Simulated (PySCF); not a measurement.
# Run report: Si4N2H12, geometry relaxation (part 1 of 2)

Si4N2H12, computed with PBE0-D3(BJ)/def2-SVP geometry optimisation, gas phase (PySCF 2.14.0).

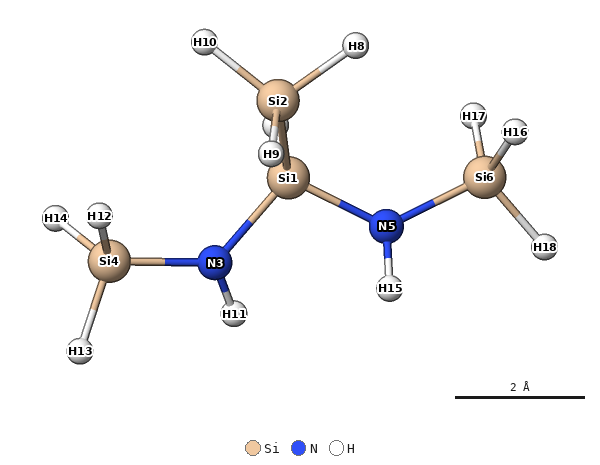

Figure 1. The starting structure (ball-and-stick view, seen at a tilt; atoms are numbered from 1 in the order of the input). Bond lengths as drawn: H–N 1.02 to 1.03 Å, H–Si 1.46 to 1.49 Å, N–Si 1.67 to 1.75 Å and Si–Si 2.33 Å.

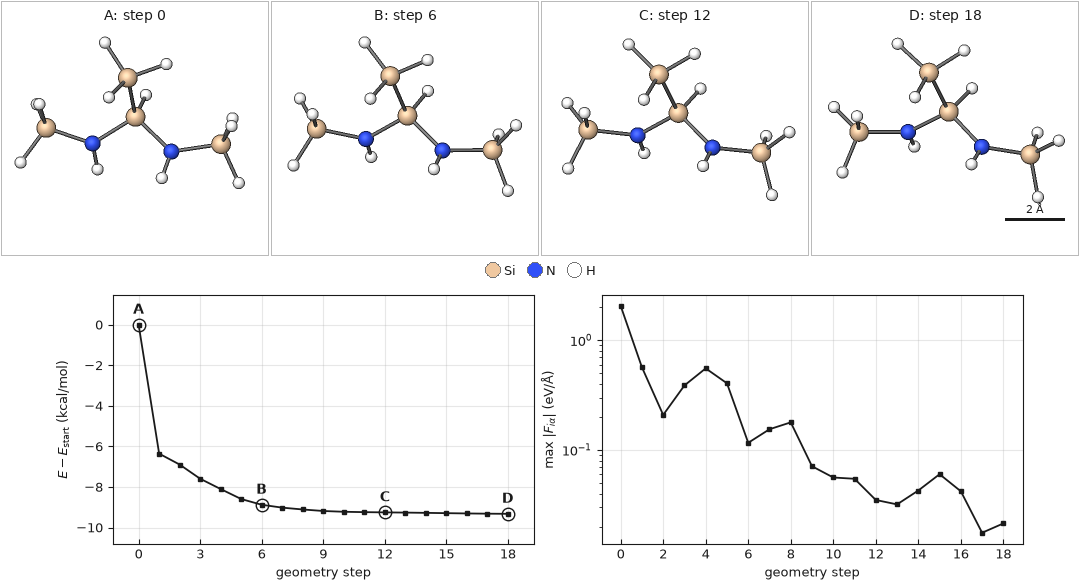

Figure 2. Frames of the relaxation (ball-and-stick view, seen at a tilt) above the curves, on which the letters mark them (steps are counted from 0).

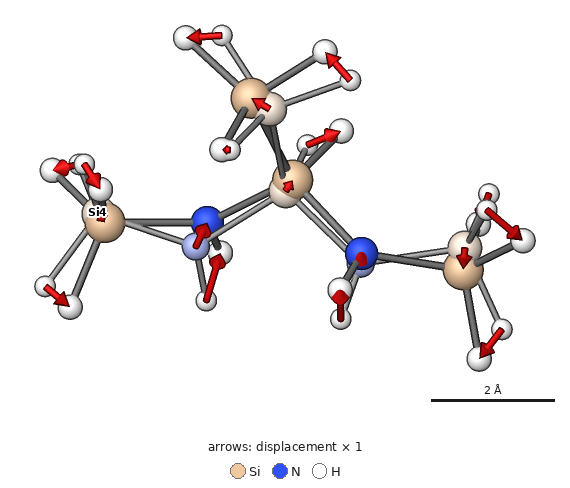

Figure 3. Start (faint) and end (solid) with the displacements as red arrows, at true length (ball-and-stick view, seen at a tilt). The two geometries are laid on each other by the best rigid fit. The atom that moves furthest after the best rigid fit is H11 (1.17 Å). By element the largest moves are H 1.17 Å, N 0.64 Å, Si 0.37 Å. Among the contacts that change: N3–Si4 1.674 → 1.740 Å, Si6–H17 1.458 → 1.492 Å, Si1–H7 1.463 → 1.496 Å, Si1–N5 1.714 → 1.744 Å. Among the angles that change: N3–Si1–N5 104.6° → 113.1°, Si2–Si1–N5 113.9° → 108.8°, N5–Si6–H18 105.5° → 110.6°. The energy falls by 9.32 kcal/mol in 18 geometry steps. Largest force component: 2.1 eV/Å at the start, 0.021 eV/Å at the end. (Atoms are counted from 1 in the order of the input.)

The input that produced these results follows, with the program's output.

### The input
```
{"job": {"xc": "PBE0", "basis": "def2-SVP", "d3": "d3bj", "grid": 2, "kind": "geom", "shake": 0.01}, "charge": 0, "multiplicity": 1}
Si     0.124409    -0.329484    -0.315236
Si    -0.824817     1.677369    -1.026571
N     -0.969620    -1.084769     0.815620
Si    -2.601567    -1.421263     0.657421
N      1.585433    -0.136222     0.560353
Si     3.096391     0.452325    -0.030555
H      0.463438    -1.242399    -1.406629
H      0.200577     2.572003    -1.638704
H     -1.455796     2.497241     0.044358
H     -1.852524     1.493175    -2.044750
H     -0.477043    -1.688601     1.482234
H     -3.261132    -0.171243     0.255990
H     -3.103507    -1.865285     1.971992
H     -2.923651    -2.462178    -0.330937
H      1.471389    -0.084037     1.570354
H      3.037573     1.887499    -0.366326
H      3.415739    -0.317581    -1.227384
H      4.055935     0.229092     1.054685
```

The first line tells a small driver script what to run in PySCF; the rest is the geometry in Å.

Command:
```bash
OMP_NUM_THREADS=1 python <driver script> task.json out
```

### Log
```
step   0  E = -1273.69486769  max force = 0.040000
step   1  E = -1273.70499726  max force = 0.011023
step   2  E = -1273.70585481  max force = 0.004056
step   3  E = -1273.70696891  max force = 0.007528
step   4  E = -1273.70777877  max force = 0.010771
step   5  E = -1273.70856285  max force = 0.007873
step   6  E = -1273.70901446  max force = 0.002259
step   7  E = -1273.70924008  max force = 0.003002
step   8  E = -1273.70938395  max force = 0.003469
step   9  E = -1273.70950263  max force = 0.001381
step  10  E = -1273.70956436  max force = 0.001090
step  11  E = -1273.70959339  max force = 0.001063
step  12  E = -1273.70961214  max force = 0.000682
step  13  E = -1273.70962854  max force = 0.000620
step  14  E = -1273.70964971  max force = 0.000830
step  15  E = -1273.70967369  max force = 0.001168
step  16  E = -1273.70969644  max force = 0.000816
step  17  E = -1273.70971438  max force = 0.000341
step  18  E = -1273.70972600  max force = 0.000416
optimisation converged
```

### Trajectory as extended XYZ (Å, eV, eV/Å), 19 frames, from step=0 to step=18
```
18
Properties=species:S:1:pos:R:3:forces:R:3 step=0 energy=-34659.00272
Si    0.1244   -0.3295   -0.3152   -0.5165  -0.2359   0.5900
Si   -0.8248    1.6774   -1.0266    0.1853   0.4830   0.0488
N    -0.9696   -1.0848    0.8156    2.0569   0.0679   0.4733
Si   -2.6016   -1.4213    0.6574   -1.4744  -0.1338   0.1090
N     1.5854   -0.1362    0.5604    0.1763   0.0673   0.6956
Si    3.0964    0.4523   -0.0306   -0.2521   0.0140   0.2684
H     0.4634   -1.2424   -1.4066    0.0582  -0.1804  -0.8116
H     0.2006    2.5720   -1.6387    0.2184  -0.0515  -0.0609
H    -1.4558    2.4972    0.0444    0.0020  -0.1085   0.3015
H    -1.8525    1.4932   -2.0448   -0.5372  -0.2051  -0.5495
H    -0.4770   -1.6886    1.4822   -0.0768   0.1178  -0.2766
H    -3.2611   -0.1712    0.2560   -0.3652   0.3730  -0.2104
H    -3.1035   -1.8653    1.9720   -0.2143  -0.1264   0.3084
H    -2.9236   -2.4622   -0.3309   -0.1795  -0.3786  -0.3720
H     1.4714   -0.0840    1.5703   -0.0442   0.1476  -0.0416
H     3.0376    1.8875   -0.3663    0.1485   0.4195  -0.1461
H     3.4157   -0.3176   -1.2274    0.3024  -0.2559  -0.5967
H     4.0559    0.2291    1.0547    0.5121  -0.0140   0.2702
18
Properties=species:S:1:pos:R:3:forces:R:3 step=1 energy=-34659.27836
Si    0.1317   -0.3531   -0.2928   -0.1617   0.0659  -0.1420
Si   -0.8710    1.6409   -1.0600   -0.0062  -0.0574   0.0949
N    -0.9627   -1.1451    0.8145    0.5668   0.0639   0.0105
Si   -2.6640   -1.4112    0.6886   -0.5343  -0.0991  -0.0657
N     1.6118   -0.0705    0.5837    0.0169  -0.0306   0.1119
Si    3.1555    0.4909   -0.0015    0.0891   0.0322  -0.0625
H     0.4786   -1.1685   -1.5067    0.0778   0.0024   0.0588
H     0.1943    2.4995   -1.6696    0.0007   0.0040   0.0059
H    -1.4803    2.3735    0.0957    0.0091   0.0425  -0.0314
H    -1.9240    1.4103   -2.0967   -0.0309  -0.0130  -0.0040
H    -0.4829   -1.8003    1.4288    0.0060  -0.0954  -0.0031
H    -3.3484   -0.1420    0.2928    0.0744   0.0160   0.0034
H    -3.1825   -1.8743    2.0135    0.0393   0.0356  -0.0167
H    -3.0395   -2.4501   -0.3280    0.0029   0.0216   0.0277
H     1.4746    0.0529    1.5849   -0.0400   0.0991  -0.0176
H     3.1730    1.9437   -0.3803   -0.0250  -0.0458   0.0227
H     3.5428   -0.2867   -1.2167   -0.0412  -0.0154   0.0096
H     4.1748    0.2965    1.0751   -0.0437  -0.0264  -0.0025
18
Properties=species:S:1:pos:R:3:forces:R:3 step=2 energy=-34659.30169
Si    0.1433   -0.3575   -0.2726   -0.0488   0.0062   0.0184
Si   -0.8989    1.6166   -1.0315   -0.0371  -0.0283   0.0321
N    -0.9317   -1.1704    0.8333    0.1701  -0.0350  -0.0222
Si   -2.6470   -1.3866    0.6590   -0.2086  -0.0262   0.0486
N     1.6143   -0.0525    0.6113    0.0200   0.0004   0.0256
Si    3.1508    0.4837   -0.0129    0.0561  -0.0329   0.0044
H     0.5169   -1.1712   -1.4777    0.0780   0.0248   0.0099
H     0.1489    2.4924   -1.6471    0.0061  -0.0047  -0.0029
H    -1.5174    2.3515    0.1172    0.0126   0.0217  -0.0128
H    -1.9527    1.3628   -2.0640   -0.0085  -0.0007   0.0057
H    -0.4649   -1.8500    1.4333   -0.0304  -0.0297  -0.0747
H    -3.2593   -0.0773    0.2808    0.0282   0.0068  -0.0066
H    -3.2047   -1.8544    1.9636    0.0003   0.0111   0.0025
H    -3.0379   -2.3844   -0.3898    0.0085   0.0031   0.0114
H     1.4733    0.1111    1.6062   -0.0383   0.0917  -0.0370
H     3.1631    1.9194   -0.4424    0.0021   0.0015   0.0041
H     3.5098   -0.3449   -1.2021   -0.0164  -0.0018  -0.0036
H     4.1759    0.3181    1.0608    0.0061  -0.0081  -0.0027
18
Properties=species:S:1:pos:R:3:forces:R:3 step=3 energy=-34659.33201
Si    0.1574   -0.3371   -0.3000    0.0174  -0.0421   0.1448
Si   -0.9545    1.6053   -1.0314   -0.0384   0.0120  -0.0466
N    -0.8976   -1.2148    0.7715   -0.3461  -0.1873  -0.0438
Si   -2.6443   -1.3788    0.6724    0.3871   0.1837   0.0635
N     1.6032    0.0058    0.6139   -0.0261   0.0453  -0.0279
Si    3.1769    0.4554    0.0129   -0.0789  -0.1379   0.0267
H     0.6090   -1.1161   -1.4986    0.0456   0.0437  -0.0432
H     0.0692    2.5178   -1.6347    0.0047  -0.0144  -0.0204
H    -1.6015    2.3303    0.1067    0.0137  -0.0054   0.0185
H    -1.9958    1.3230   -2.0719    0.0096   0.0075   0.0236
H    -0.4253   -1.9427    1.3076   -0.0086  -0.0067  -0.0660
H    -3.1876   -0.0180    0.3895   -0.0700  -0.0050  -0.0201
H    -3.1475   -1.8782    1.9844   -0.0243  -0.0188   0.0238
H    -3.1279   -2.3016   -0.4013    0.0074  -0.0361  -0.0051
H     1.4202    0.2514    1.5842   -0.0144   0.0786   0.0044
H     3.2483    1.8570   -0.5033    0.0377   0.0531  -0.0116
H     3.5248   -0.4668   -1.1079    0.0342   0.0173  -0.0196
H     4.1547    0.3148    1.1315    0.0497   0.0125  -0.0008
18
Properties=species:S:1:pos:R:3:forces:R:3 step=4 energy=-34659.35405
Si    0.1658   -0.3120   -0.3182    0.0903  -0.0576   0.1842
Si   -1.0131    1.5960   -1.0291   -0.0142   0.0496  -0.0679
N    -0.8690   -1.2586    0.7109   -0.5055  -0.1751  -0.0911
Si   -2.6282   -1.3630    0.6831    0.5539   0.1431   0.0642
N     1.5863    0.0739    0.6188   -0.0473   0.1031  -0.0527
Si    3.1967    0.4156    0.0418   -0.1083  -0.1206   0.0390
H     0.6916   -1.0412   -1.5177    0.0002   0.0352  -0.0460
H    -0.0149    2.5372   -1.6323   -0.0008  -0.0219  -0.0266
H    -1.6767    2.3094    0.1064    0.0180  -0.0152   0.0275
H    -2.0482    1.2861   -2.0678    0.0059   0.0042   0.0270
H    -0.3953   -2.0348    1.1729   -0.0123   0.0219  -0.0344
H    -3.1355    0.0270    0.4863   -0.0714  -0.0231  -0.0106
H    -3.0840   -1.9085    1.9940   -0.0439  -0.0132   0.0209
H    -3.1839   -2.2226   -0.4066   -0.0126  -0.0363  -0.0158
H     1.3691    0.4137    1.5536    0.0356   0.0390   0.0021
H     3.3502    1.7739   -0.5672    0.0346   0.0378  -0.0048
H     3.5348   -0.5977   -1.0010    0.0345   0.0175  -0.0111
H     4.1360    0.3121    1.1976    0.0434   0.0115  -0.0039
18
Properties=species:S:1:pos:R:3:forces:R:3 step=5 energy=-34659.37538
Si    0.1677   -0.2649   -0.3417    0.0846  -0.0206   0.1439
Si   -1.0634    1.6144   -1.0391    0.0200   0.0460  -0.0446
N    -0.8524   -1.2923    0.6222   -0.3725  -0.1350  -0.1004
Si   -2.6049   -1.3758    0.7066    0.4049   0.0533   0.0027
N     1.5598    0.1678    0.6176   -0.0878   0.1368  -0.0540
Si    3.2089    0.3613    0.0851   -0.0426  -0.0504   0.0319
H     0.7636   -0.9321   -1.5449   -0.0407  -0.0020  -0.0238
H    -0.0871    2.5659   -1.6612   -0.0090  -0.0184  -0.0245
H    -1.7227    2.3255    0.1002    0.0154  -0.0162   0.0257
H    -2.1055    1.2788   -2.0613   -0.0064  -0.0038   0.0239
H    -0.3696   -2.1081    0.9974    0.0028   0.0241   0.0199
H    -3.1260    0.0184    0.5998   -0.0326  -0.0004  -0.0072
H    -2.9844   -1.9758    2.0199   -0.0332   0.0030   0.0094
H    -3.2348   -2.1930   -0.3770   -0.0147  -0.0181  -0.0068
H     1.3210    0.6153    1.5010    0.0716  -0.0165   0.0038
H     3.4834    1.6565   -0.6165    0.0089   0.0104   0.0053
H     3.5245   -0.7480   -0.8627    0.0130   0.0069  -0.0023
H     4.1038    0.2924    1.2798    0.0185   0.0009  -0.0029
18
Properties=species:S:1:pos:R:3:forces:R:3 step=6 energy=-34659.38767
Si    0.1650   -0.2401   -0.3476    0.1031   0.0050   0.0447
Si   -1.0986    1.6208   -1.0340    0.0220   0.0231  -0.0037
N    -0.8431   -1.3150    0.5773   -0.0734  -0.0496  -0.0889
Si   -2.5810   -1.3796    0.7058    0.0514  -0.0342   0.0074
N     1.5499    0.2317    0.6039   -0.0913   0.1162  -0.0309
Si    3.2189    0.3323    0.1122    0.0228  -0.0179  -0.0081
H     0.7747   -0.8791   -1.5594   -0.0297  -0.0178   0.0040
H    -0.1484    2.5652   -1.7041   -0.0082  -0.0093  -0.0162
H    -1.7217    2.3394    0.1214    0.0153  -0.0015   0.0102
H    -2.1727    1.2623   -2.0127   -0.0154  -0.0040   0.0131
H    -0.3580   -2.1455    0.9143    0.0105   0.0174   0.0296
H    -3.1077    0.0146    0.6190    0.0094   0.0019  -0.0032
H    -2.9459   -1.9864    2.0221   -0.0160   0.0159  -0.0011
H    -3.2425   -2.1891   -0.3670   -0.0073  -0.0003   0.0061
H     1.3155    0.7365    1.4566    0.0405  -0.0303   0.0245
H     3.5728    1.5857   -0.6316   -0.0163  -0.0073   0.0138
H     3.5190   -0.8259   -0.7804   -0.0056  -0.0008   0.0000
H     4.0857    0.2787    1.3296   -0.0119  -0.0065  -0.0013
18
Properties=species:S:1:pos:R:3:forces:R:3 step=7 energy=-34659.39381
Si    0.1671   -0.2149   -0.3511    0.0037   0.0196  -0.0066
Si   -1.1140    1.6362   -1.0302    0.0096  -0.0130   0.0135
N    -0.8359   -1.3246    0.5398    0.1146  -0.0233  -0.0540
Si   -2.5632   -1.3966    0.7010   -0.1544  -0.0249   0.0059
N     1.5390    0.2865    0.6012   -0.0517   0.0674  -0.0254
Si    3.2157    0.3087    0.1292    0.0714   0.0013   0.0035
H     0.7845   -0.8415   -1.5649    0.0038  -0.0106   0.0202
H    -0.1853    2.5668   -1.7469   -0.0057   0.0003  -0.0085
H    -1.6958    2.3681    0.1386    0.0115   0.0069   0.0019
H    -2.2213    1.2629   -1.9646   -0.0156   0.0037   0.0063
H    -0.3422   -2.1555    0.8624    0.0201   0.0059   0.0251
H    -3.1014   -0.0068    0.6074    0.0205   0.0088  -0.0027
H    -2.9160   -1.9880    2.0284    0.0046   0.0135  -0.0029
H    -3.2413   -2.2203   -0.3515    0.0054   0.0021   0.0107
H     1.3151    0.8235    1.4368    0.0038  -0.0427   0.0042
H     3.6261    1.5315   -0.6356   -0.0171  -0.0076   0.0070
H     3.4839   -0.8804   -0.7323   -0.0140   0.0003   0.0022
H     4.0669    0.2508    1.3578   -0.0106  -0.0079  -0.0003
```

Time and hardware: the PBE0-D3(BJ)/def2-SVP geometry optimisation behind this (18 atoms in its input) took 4.8 min on one thread of Arm Neoverse V2, with a peak memory of 0.9 GiB. The host was shared, so the time is rough.
